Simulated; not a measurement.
# Simulated STM of Fe monolayer on Ru(0001), started ferromagnetic, part 2 of 3

Wanted: filled- and empty-state images of Fe monolayer on Ru(0001), started ferromagnetic.

Plane-wave DFT, PBE, built-in PAW (the session's first sound run).

So far, work function, upper face (eV): step 2 (relaxation) 4.52.

In doubt: warnings of the run leave room for a lower electronic state, so energies may not be the lowest and differences between runs may mislead.

## 3. Band densities for the images

This step: plane-wave DFT, PBE, built-in PAW; Tersoff-Hamann images.

In the Tersoff-Hamann model the current follows the density of the states between the Fermi level and the bias, at the tip's place. That density is a faint tail, so the mesh is dense, empty bands are added and converged tightly, and narrow windows give the spectrum.

File input.yaml:

```yaml
crystal:
  lattice:
    - [5.4, 0.0, 0.0]
    - [1.35, 2.3382685902, 0.0]
    - [0.0, 0.0, 25.4305687671]
  atoms:
    - { symbol: Ru, position: [0.0, 0.0, 0.3342434091] }
    - { symbol: Ru, position: [0.5, 0.0, 0.3342434091] }
    - { symbol: Ru, position: [0.33333333, 0.66666667, 0.4183311863] }
    - { symbol: Ru, position: [0.83333333, 0.66666667, 0.4183311863] }
    - { symbol: Ru, position: [-1.5e-09, 1.5e-09, 0.5026799492] }
    - { symbol: Ru, position: [0.4999999985, 1.5e-09, 0.5026799492] }
    - { symbol: Ru, position: [0.3333333329, 0.6666666671, 0.5872619889] }
    - { symbol: Ru, position: [0.8333333329, 0.6666666671, 0.5872619889] }
    - { symbol: Fe, position: [-5.3e-09, 5.3e-09, 0.6684748031], spin: 3.0 }
    - { symbol: Fe, position: [0.4999999947, 5.3e-09, 0.6684748031], spin: 3.0 }
magnetization:
  spin_polarized: true
kpoints:
  mp_grid: { grid: [12, 24, 1] }
hamiltonian:
  xc: pbe
scf:
  occupations: { method: fermi_dirac, width: 0.05 }
  convergence: { dr2_threshold: 1.0e-09 }
  n_extra_bands: 22
efield:
  axis: 3
  dipole_correction: true
  ramp_position: 0.97
  ramp_width: 0.06
output:
  band_densities:
    - { e_range: [-0.05, 0] }
    - { e_range: [-0.4, 0] }
    - { e_range: [-1.2, 0] }
    - { e_range: [0, 0.05] }
    - { e_range: [0, 0.4] }
    - { e_range: [0, 1.2] }
    - { e_range: [-2.0, -1.8] }
    - { e_range: [-1.8, -1.6] }
    - { e_range: [-1.6, -1.4] }
    - { e_range: [-1.4, -1.2] }
    - { e_range: [-1.2, -1.0] }
    - { e_range: [-1.0, -0.8] }
    - { e_range: [-0.8, -0.6] }
    - { e_range: [-0.6, -0.4] }
    - { e_range: [-0.4, -0.2] }
    - { e_range: [-0.2, 0.0] }
    - { e_range: [0.0, 0.2] }
    - { e_range: [0.2, 0.4] }
    - { e_range: [0.4, 0.6] }
    - { e_range: [0.6, 0.8] }
    - { e_range: [0.8, 1.0] }
    - { e_range: [1.0, 1.2] }
    - { e_range: [1.2, 1.4] }
    - { e_range: [1.4, 1.6] }
    - { e_range: [1.6, 1.8] }
    - { e_range: [1.8, 2.0] }
  band_residual_tolerance: 0.0001
  dos: { projected: true, e_range: [-5, 4] }
  write_potential: true
  write_density: true
  volumetric_format: npy
```

Command:

```console
> dft run input.yaml --threads 4 --pin off --max-ram 6144MiB --backend cpu --events-out ev --progress --plain --runs-dir out
```

Numbers of over 12 decimals in the logs are rounded to 6 here.

What it wrote:

```text
[...]
Crystal: 10 atoms, lattice volume = 321.103 Å³
Basis set: ecut = 420 eV, 6283 PW (Γ)
Bands: 102, of which v1, the nominal top of the filled ones, is band 80 counted from 1 (79 counted from 0)
Symmetry: 4 space group operations
k-points: 85 of 288 (time reversal used)
[...]
Starting moments: Σ|m| = 6 μB on 2 of 10 sites
[...]
SCF iter   1: F=—  HF=-55990.463464 eV  |F-HF|=—  |Δ(HF+E_count)|=         —  Δρ=4.11e-2 (↑3.89e-2 ↓4.11e-2)  dr2=6.70e1  dr2_m=3.01e-1  M=4.721 μB ∫|m|=5.332 μB  β_m=1.00  ethr=3.10e-3  p=0.000 e·Å  D=2.17e-6 V/Å  ΔV_dip=-0.00 eV  dr2_dipole=2.50e1  V_vac-E_F(+/−)=6.15/6.15 eV  ⟨swp⟩=7.9  Hψ=74743  notcnv=0  defer=161
[...]
SCF iter  17: F=-55986.025248 eV  HF=-55986.025248 eV  |F-HF|=4.00e-10  |Δ(HF+E_count)|=  1.60e-10  Δρ=2.06e-7 (↑1.30e-7 ↓2.06e-7)  dr2=3.77e-10  dr2_m=4.80e-11  M=4.906 μB ∫|m|=6.072 μB  ethr=1.00e-12  p=0.040 e·Å  D=2.27e-2 V/Å  ΔV_dip=-0.58 eV  dr2_dipole=4.41e-11  V_vac-E_F(+/−)=4.48/5.06 eV  ⟨swp⟩=13.9  Hψ=75290  notcnv=0
SCF 1 converged in 17 iterations: F = -55986.025248 eV  dr2 = 3.77e-10
[...]
solved again in the potential of the output density, not every published eigenvalue holds within its bar: in spin ↑, 786 eigenvalues moved, the lowest at band 0; the one that moved furthest (k=68, band 1), published at -81.725 eV, moved by -0.00017 eV, against a bar of 0.00012 eV; in spin ↓, 877 eigenvalues moved, the lowest at band 0; the one that moved furthest (k=68, band 1), published at -78.729 eV, moved by -0.0 [...]
[...]
NSCF: frozen V_eff on 67 k-points
efield: sawtooth ramp at fractional position 0.9700 (kept from the solve that this one continues, or follows in the run), width 0.0600; the density the first Hamiltonian is built on has a dipole p = 0.040 e·Å; the dipole correction subtracts the counter field D = 2.27e-2 V/Å, which shifts the + side's vacuum level by -0.58 eV against the − side's; the planar-averaged density in the ramp window peaks in size at 1.6e-5 e/Å³
SCF converged after 17 iterations
Magnetization: 4.9063 μB (82.4532 up, 77.5468 down)
Absolute magnetization: 6.0725 μB (∫|ρ↑−ρ↓|, with the PAW one-centre terms)
[...]
Per-site moments (μB) at R_I (Å): [(-0.00962705, 1.091587), (-0.00962705, 1.091587), (0.032602, 1.091587), (0.032602, 1.091587), (-0.076553, 1.093801), (-0.076553, 1.093801), (-0.116990, 1.067364), (-0.116990, 1.067364), (2.618835, 1.067364), (2.618835, 1.067364)]
Free energy (F): -55986.025248 eV
[...]
Internal energy: -55985.930512 eV  (E = F + TS)
E sigma→0 (E₀):  -55985.977880 eV
Entropy (-TS):   -0.094736 eV (-9.474 meV/atom)
Fermi energy:    6.542586 eV
Dipole field:    D = 0.022710 V/Å  (p = 0.040300 e·Å, saw-weighted, corrected)
Work function:   Φ+ = 4.4845 eV   Φ− = 5.0620 eV
[...]
--- Band table (eV; the first three rows and the last of 170) ---
  k-point 0 ↑: bands = [... 76 lower, 5.5205, 5.8362, 5.8362, 5.8749, 6.6327, 6.7334, 6.7643, 6.7845, ... 18 higher]
  k-point 1 ↑: bands = [... 76 lower, 5.4509, 5.7936, 5.8204, 5.8629, 6.5136, 6.5708, 6.7526, 6.7708, ... 18 higher]
  k-point 2 ↑: bands = [... 76 lower, 5.4652, 5.6603, 5.7420, 5.7867, 6.2864, 6.3329, 6.4765, 6.6385, ... 18 higher]
  k-point 84 ↓: bands = [... 76 lower, 6.6394, 6.6394, 6.8346, 6.8346, 7.4943, 7.4943, 7.8040, 7.8040, ... 18 higher]
--- Band densities, each state counted as filled ---
  window                                       electrons  max residual (eV)  cut levels
  e_range: [-0.05, 0]                0.125000 + 0.395833             3.5e-6           0
  e_range: [-0.4, 0]                 1.750000 + 3.472222             3.5e-6           0
  e_range: [-1.2, 0]                 7.079861 + 8.725694             3.5e-6           0
  e_range: [0, 0.05]                 0.270833 + 0.291667             6.2e-6           0
  e_range: [0, 0.4]                  2.218750 + 2.704861             1.4e-5           0
  e_range: [0, 1.2]                  6.947917 + 7.951389             4.6e-5           0
  e_range: [-2, -1.8]                2.256944 + 1.736111             2.8e-6           0
  e_range: [-1.8, -1.6]              1.802083 + 1.645833             2.8e-6           0
  e_range: [-1.6, -1.4]              1.468750 + 1.156250             2.6e-6           0
  e_range: [-1.4, -1.2]              1.642361 + 0.861111             2.8e-6           0
  e_range: [-1.2, -1]                1.506944 + 1.281250             2.6e-6           0
  e_range: [-1, -0.8]                1.131944 + 1.263889             2.6e-6           0
  e_range: [-0.8, -0.6]              1.204861 + 1.187500             2.7e-6           0
  e_range: [-0.6, -0.4]              1.486111 + 1.520833             2.9e-6           0
  e_range: [-0.4, -0.2]              0.791667 + 1.680556             2.5e-6           0
  e_range: [-0.2, 0]                 0.958333 + 1.791667             3.5e-6           0
  e_range: [0, 0.2]                  1.263889 + 1.000000             1.3e-5           0
  e_range: [0.2, 0.4]                0.954861 + 1.704861             1.4e-5           0
  e_range: [0.4, 0.6]                0.927083 + 1.208333             3.4e-5           0
  e_range: [0.6, 0.8]                0.972222 + 1.204861             4.6e-5           0
  e_range: [0.8, 1]                  1.579861 + 1.267361             3.4e-5           0
  e_range: [1, 1.2]                  1.250000 + 1.565972             4.1e-5           0
  e_range: [1.2, 1.4]                1.781250 + 2.100694             2.7e-5           0
  e_range: [1.4, 1.6]                1.072917 + 2.093750             3.2e-5           0
  e_range: [1.6, 1.8]                1.072917 + 2.125000             3.4e-5           0
  e_range: [1.8, 2]                  0.302083 + 1.197917             2.5e-5           0
```

Elapsed: 8.6 min, on 4 threads of Arm Neoverse V1, shared host; peak memory 5.1 GiB; 34 min of CPU time.

This step gave:

```yaml
energy_at_zero_smearing: -55985.9779 eV
total_moment: 4.906 μB
work_function_upper_face: 4.484 eV
work_function_lower_face: 5.062 eV
dipole_along_the_normal: 0.04030 e·Å
decay_constant_at_minus_0p05_v: 1.048 Å⁻¹
decay_constant_at_minus_0p4_v: 1.110 Å⁻¹
decay_constant_at_minus_1p2_v: 1.181 Å⁻¹
decay_constant_at_plus_0p05_v: 1.148 Å⁻¹
decay_constant_at_plus_0p4_v: 1.054 Å⁻¹
decay_constant_at_plus_1p2_v: 1.042 Å⁻¹
step_between_the_vacuum_levels: -0.5775 eV
```

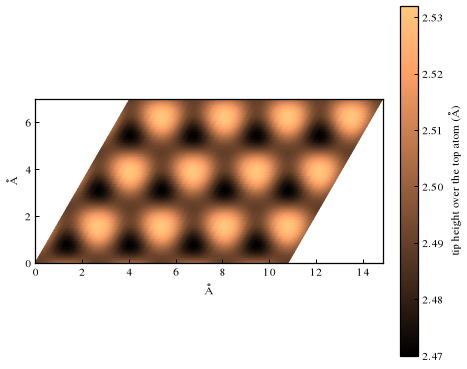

Tip height over the top atom over a1 and a2. Constant current at the density 4.317e-05 e/Å^3, sample bias +0.05 V. The cell is repeated, with its origin at the lower left corner.

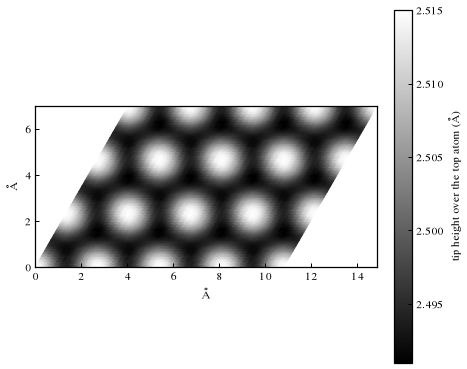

Tip height over the top atom over a1 and a2. Constant current at the density 2.436e-04 e/Å^3, sample bias -0.05 V, tip polarisation 0.4 along the up spin. The cell is repeated, with its origin at the lower left corner.

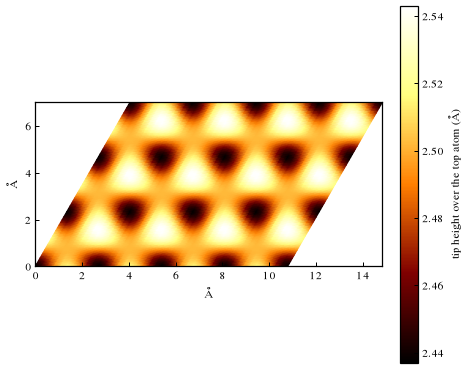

Tip height over the top atom over a1 and a2. Constant current at the density 7.981e-04 e/Å^3, sample bias -0.4 V. The cell is repeated, with its origin at the lower left corner.

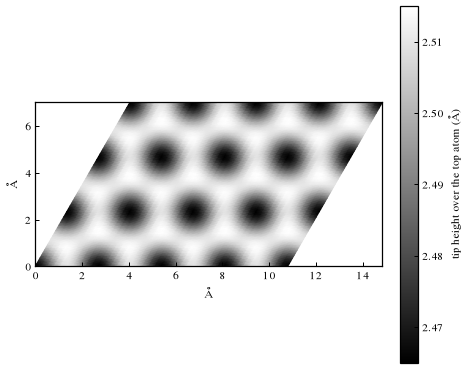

Tip height over the top atom over a1 and a2. Constant current at the density 1.868e-03 e/Å^3, sample bias -1.2 V. The cell is repeated, with its origin at the lower left corner.

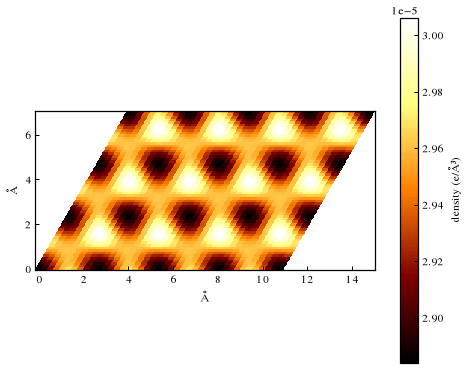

Density over a1 and a2. Constant height 4 Å over the top atom, sample bias -0.4 V. The cell is repeated, with its origin at the lower left corner.

The local density of states 4 A over the top atom by energy, zero at the Fermi level; values in e/(Å³ eV):

| energy (eV) | mean over the cell | over the first top atom | over the second top atom | over Fe (atom 9) | over Ru (atom 7) |
| --- | --- | --- | --- | --- | --- |
| -1.90 | 7.1e-6 | 7.1e-6 | 7.1e-6 | 7.1e-6 | 7.2e-6 |
| -1.70 | 1.2e-5 | 1.2e-5 | 1.2e-5 | 1.2e-5 | 1.2e-5 |
| -1.50 | 1.7e-5 | 1.7e-5 | 1.7e-5 | 1.7e-5 | 1.7e-5 |
| -1.30 | 1.5e-5 | 1.5e-5 | 1.5e-5 | 1.5e-5 | 1.5e-5 |
| -1.10 | 1.9e-5 | 1.9e-5 | 1.9e-5 | 1.9e-5 | 1.9e-5 |
| -0.90 | 3.1e-5 | 3.1e-5 | 3.1e-5 | 3.1e-5 | 3.1e-5 |
| -0.70 | 3.7e-5 | 3.6e-5 | 3.6e-5 | 3.6e-5 | 3.7e-5 |
| -0.50 | 4.5e-5 | 4.4e-5 | 4.4e-5 | 4.4e-5 | 4.5e-5 |
| -0.30 | 1.6e-5 | 1.5e-5 | 1.5e-5 | 1.5e-5 | 1.7e-5 |
| -0.10 | 1.3e-4 | 1.3e-4 | 1.3e-4 | 1.3e-4 | 1.3e-4 |
| -0.03 | 2.0e-4 | 2.0e-4 | 2.0e-4 | 2.0e-4 | 2.0e-4 |
| 0.03 | 2.8e-5 | 2.8e-5 | 2.8e-5 | 2.8e-5 | 2.9e-5 |
| 0.10 | 2.5e-4 | 2.5e-4 | 2.5e-4 | 2.5e-4 | 2.5e-4 |
| 0.30 | 1.0e-4 | 1.0e-4 | 1.0e-4 | 1.0e-4 | 1.0e-4 |
| 0.50 | 1.2e-4 | 1.2e-4 | 1.2e-4 | 1.2e-4 | 1.2e-4 |
| 0.70 | 7.6e-5 | 7.7e-5 | 7.7e-5 | 7.7e-5 | 7.6e-5 |
| 0.90 | 1.2e-4 | 1.2e-4 | 1.2e-4 | 1.2e-4 | 1.2e-4 |
| 1.10 | 1.1e-4 | 1.1e-4 | 1.1e-4 | 1.1e-4 | 1.1e-4 |
| 1.30 | 8.0e-5 | 8.3e-5 | 8.3e-5 | 8.3e-5 | 7.8e-5 |
| 1.50 | 1.1e-4 | 1.1e-4 | 1.1e-4 | 1.1e-4 | 1.1e-4 |
| 1.70 | 1.3e-4 | 1.4e-4 | 1.4e-4 | 1.4e-4 | 1.3e-4 |
| 1.90 | 2.2e-4 | 2.2e-4 | 2.2e-4 | 2.2e-4 | 2.2e-4 |

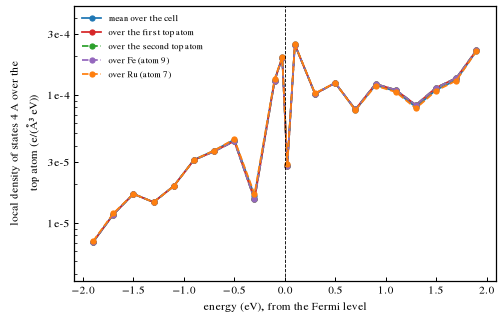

Local density of states 4 A over the top atom, plotted against energy.

Spin polarisation of the vacuum states at 4 A against energy, zero at the Fermi level:

| energy (eV) | mean over the cell | over the first top atom | over the second top atom | over Fe (atom 9) | over Ru (atom 7) |
| --- | --- | --- | --- | --- | --- |
| -1.90 | 0.202 | 0.227 | 0.227 | 0.227 | 0.207 |
| -1.70 | 0.592 | 0.600 | 0.600 | 0.600 | 0.593 |
| -1.50 | 0.533 | 0.542 | 0.542 | 0.542 | 0.527 |
| -1.30 | 0.559 | 0.568 | 0.568 | 0.568 | 0.552 |
| -1.10 | 0.0298 | 0.0573 | 0.0573 | 0.0573 | 0.0150 |
| -0.90 | -0.100 | -0.0448 | -0.0448 | -0.0448 | -0.122 |
| -0.70 | 0.278 | 0.332 | 0.332 | 0.332 | 0.262 |
| -0.50 | -0.0446 | 0.00466 | 0.00466 | 0.00466 | -0.0645 |
| -0.30 | -0.246 | -0.189 | -0.189 | -0.189 | -0.275 |
| -0.10 | 0.592 | 0.634 | 0.634 | 0.634 | 0.558 |
| -0.03 | 0.758 | 0.778 | 0.778 | 0.778 | 0.747 |
| 0.03 | -0.735 | -0.729 | -0.729 | -0.729 | -0.740 |
| 0.10 | -0.716 | -0.712 | -0.712 | -0.712 | -0.719 |
| 0.30 | -0.408 | -0.398 | -0.398 | -0.398 | -0.416 |
| 0.50 | -0.0579 | -0.0528 | -0.0528 | -0.0528 | -0.0617 |
| 0.70 | -0.0975 | -0.0985 | -0.0985 | -0.0985 | -0.0963 |
| 0.90 | 0.0820 | 0.0767 | 0.0767 | 0.0767 | 0.0884 |
| 1.10 | 0.205 | 0.192 | 0.192 | 0.192 | 0.216 |
| 1.30 | 0.145 | 0.121 | 0.121 | 0.121 | 0.167 |
| 1.50 | 0.203 | 0.169 | 0.169 | 0.169 | 0.217 |
| 1.70 | 0.257 | 0.233 | 0.233 | 0.233 | 0.265 |
| 1.90 | -0.0940 | -0.0964 | -0.0964 | -0.0964 | -0.0929 |

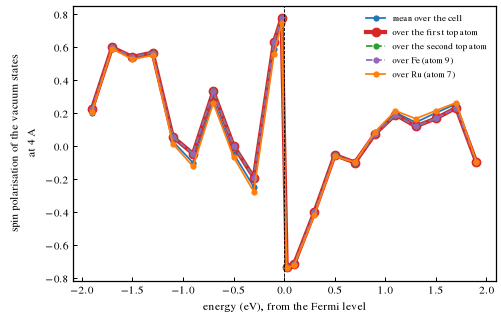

Spin polarisation of the vacuum states at 4 A against energy.

States from 0 to 1.2 eV. Table of planar mean of the window's density by height over the top atom:

| height over the top atom (Å) | planar mean of the window's density (e/Å³) |
| --- | --- |
| 1.50 | 0.0178 |
| 1.75 | 0.0120 |
| 2.00 | 0.00779 |
| 2.25 | 0.00496 |
| 2.50 | 0.00311 |
| 2.75 | 0.00193 |
| 3.00 | 0.00119 |
| 3.25 | 7.2e-4 |
| 3.50 | 4.4e-4 |
| 3.75 | 2.6e-4 |
| 4.00 | 1.5e-4 |
| 4.25 | 9.2e-5 |
| 4.50 | 5.4e-5 |
| 4.75 | 3.2e-5 |
| 5.00 | 1.8e-5 |
| 5.25 | 1.1e-5 |
| 5.50 | 6.3e-6 |
| 5.75 | 3.6e-6 |
| 6.00 | 2.1e-6 |
| 6.25 | 1.2e-6 |
| 6.50 | 7.2e-7 |
| 6.75 | 4.2e-7 |

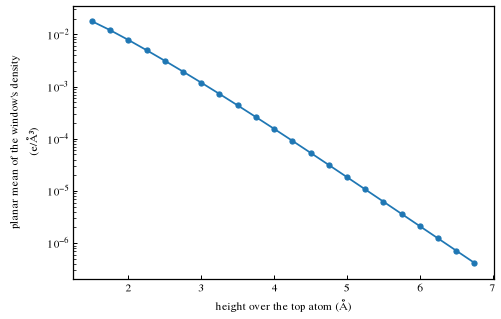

Planar mean of the window's density against height over the top atom.

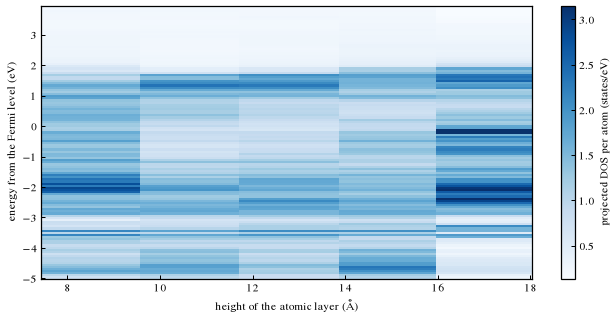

Projected DOS per atom over height of the atomic layer and energy from the Fermi level. Layers: Ru2 Ru2 Ru2 Ru2 Fe2 from below.

Site moment by atom:

| atom | site moment (μB) |
| --- | --- |
| Ru1 | -0.01 |
| Ru2 | -0.01 |
| Ru3 | 0.03 |
| Ru4 | 0.03 |
| Ru5 | -0.08 |
| Ru6 | -0.08 |
| Ru7 | -0.12 |
| Ru8 | -0.12 |
| Fe9 | 2.62 |
| Fe10 | 2.62 |

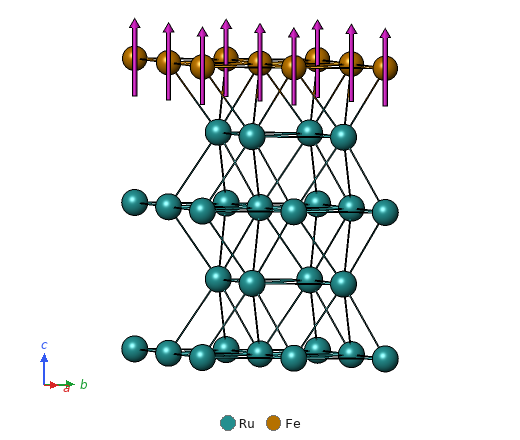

Site moment as arrows, the longest 2.62 μB. Up and down stand for the sign. Arrows give size and sign along the axis of quantisation, drawn up and down the page. 1×2×1 cells are drawn. Some periodic images of atoms are drawn too.

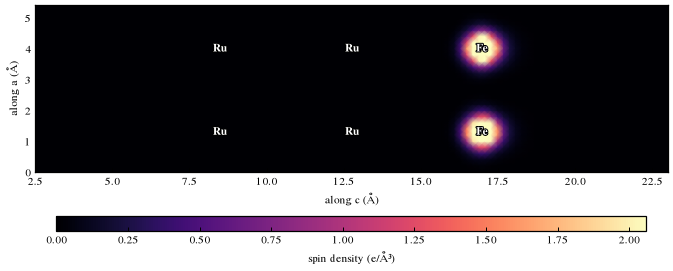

Spin density in the ca plane at fractional y = 0.000, with atoms of Ru and Fe within 0.2 Å of it. The map starts off the cell's origin, so that atoms lie inside it. The far vacuum is left out of the map.

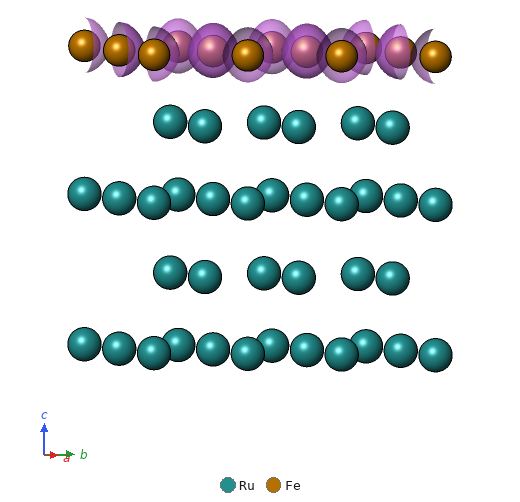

Surface of spin density = 0.36 e/Å³, which holds about 70 % of the integral of its size. 1×3×1 cells are drawn.

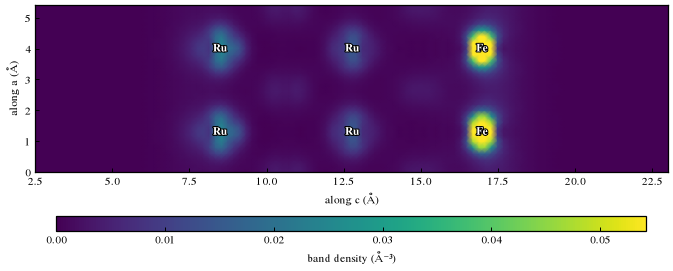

Band density in the ca plane at fractional y = 0.000, with atoms of Ru and Fe within 0.2 Å of it. The map starts off the cell's origin, so that atoms lie inside it. The far vacuum is left out of the map.

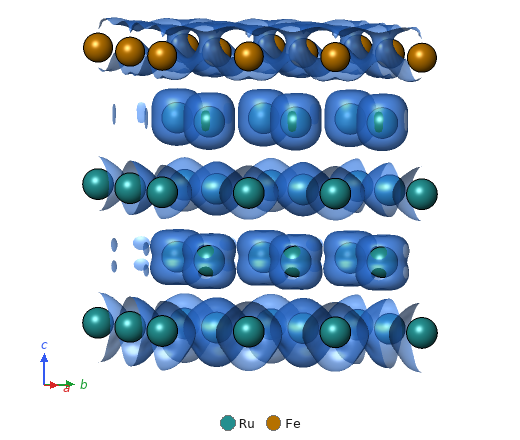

Surface of band density = 0.0032 Å⁻³, which holds about 70 % of the integral of its size. 1×3×1 cells are drawn.

(Part 2 of 3 ends here.)

[Logs are printed without paths, hosts, clocks, repeated set-up lines and the standing remarks that a program may print on its own settings, such as how far it seeks lower states.]

[Hosts, paths, dates, database ids (printed as entryN), source tags and the programs' standing remarks are cut or masked in the printed files.]
